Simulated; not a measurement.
# HSSi (SMILES [SiH]=S) (doublet): what the fields show

Input file:

```
crystal:
  periodic: [false, false, false]
  atoms:
    - symbol: S
      position_ang: [0.970601, 1.338053, 0.632064]
    - symbol: Si
      position_ang: [-0.846195, 0.656154, 0.398268]
    - symbol: H
      position_ang: [-1.207445, -0.051237, -0.893182]
basis:
  gaussian:
    orbitals: def2-TZVPD
magnetization:
  spin_polarized: true
  initial_magnetization: 1
hamiltonian:
  xc: {name: PBE0}
output: {forces: true, orbitals: {seedname: orbitals}}
```

Command:

```sh
dft run input.yaml --threads 1 --pin off --max-ram 2610MiB --events-out events.jsonl --progress --plain --runs-dir runs
```

Geometry: r2SCAN-D4/def2-TZVP.

The calculation used isolated molecule in a Gaussian basis; Kohn-Sham density functional theory, functional PBE0.

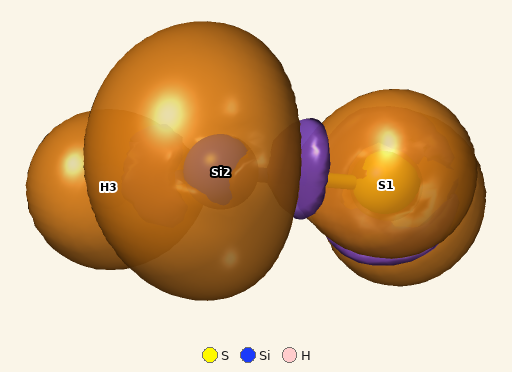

Figure 1. Isosurfaces of the spin density at +0.015 (orange) and −0.015 e/Å³ (purple), seen from one side.

> Where is the unpaired spin?

The unpaired spin (1 electron) lies mostly on Si2 (about 0.6), S1 (about 0.3) and H3 (about 0.1), in electrons by Hirshfeld's partition.

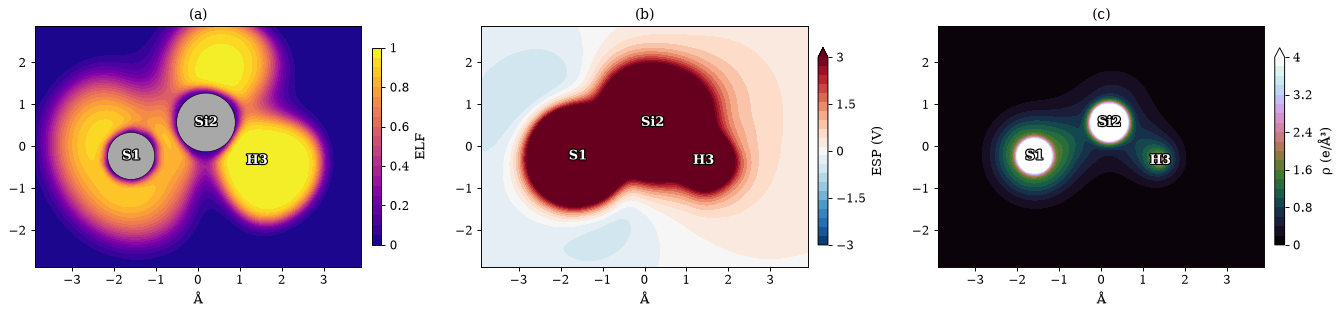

Figure 2. (a) electron localisation function; (b) molecular electrostatic potential; (c) electron density on the molecular plane. Grey discs cover the atomic cores in the ELF map.

> What does the map show?

The section cuts through S, Si and H sites.
Si–S (1.95 Å): ρ at the midpoint is about 1 e/Å³; the ELF peaks at about 0.85 between the atoms; a covalent bond.
Si–H (1.52 Å): ρ at the midpoint is about 0.78 e/Å³; the ELF climbs to about 1 towards the hydrogen, as it does in any bond to H.
The ELF also peaks beside S1 and Si2, away from the bonds: non-bonding electrons, paired or unpaired.
In this plane, outside the dense part of the molecule, the potential is most negative (−0.7 V) near S1.

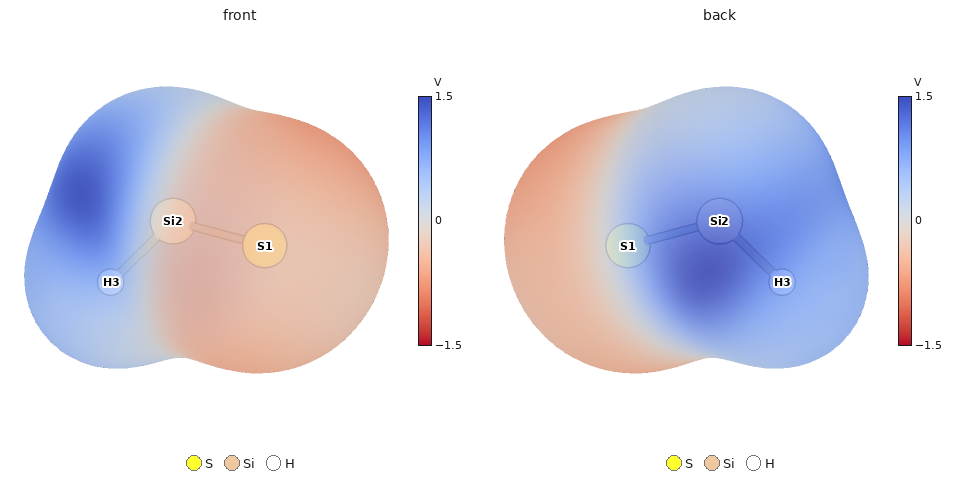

Figure 3. The electrostatic potential painted on the density surface at 0.001 e/bohr³, seen from the front and from behind; red is negative and blue positive.

> Which sites attract a positive test charge, and which a negative one?

A positive charge is drawn to the negative regions and a negative charge to the positive ones. The most negative region (about −0.7 V) lies over S1, the most positive (about +1.4 V) over Si2.

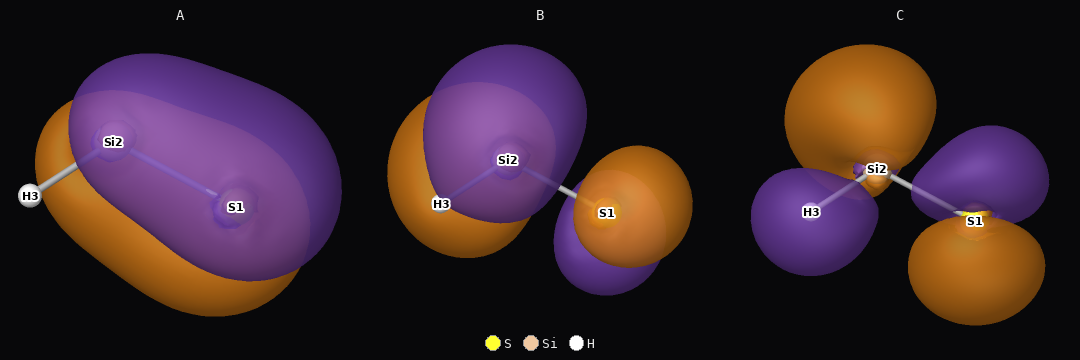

Figure 4. Three frontier orbitals at ±0.08 Å⁻³ᐟ² (orange and purple are the two phases), in no order.

> Order the three orbitals by energy and name them. All are α orbitals.

A is the HOMO−1 (α) (−8.27 eV). It lies mainly on S1 (about 70 %) and Si2 (about 30 %); it changes sign across the molecular plane (π type); π-bonding across S1–Si2. C is the HOMO (α) (−6.77 eV). By Hirshfeld shares it lies mainly on Si2 (about 45 %), S1 (about 45 %) and H3 (about 10 %); it is symmetric in the molecular plane (an in-plane orbital: σ, lone-pair or in-plane π type). B is the LUMO (α) (−2.79 eV). Its weight (Hirshfeld) is mainly on Si2 (about 70 %) and S1 (about 25 %); it changes sign across the molecular plane (π type); π-antibonding (a node) across S1–Si2.

> What is the gap between the highest occupied and lowest empty α orbitals?

3.98 eV between the orbital energies.

Cost: the run behind this (3 atoms in its input) needed 3.6 s of wall time on one thread of Arm Neoverse V1. The host was shared, so the time is rough. The program was a development build.
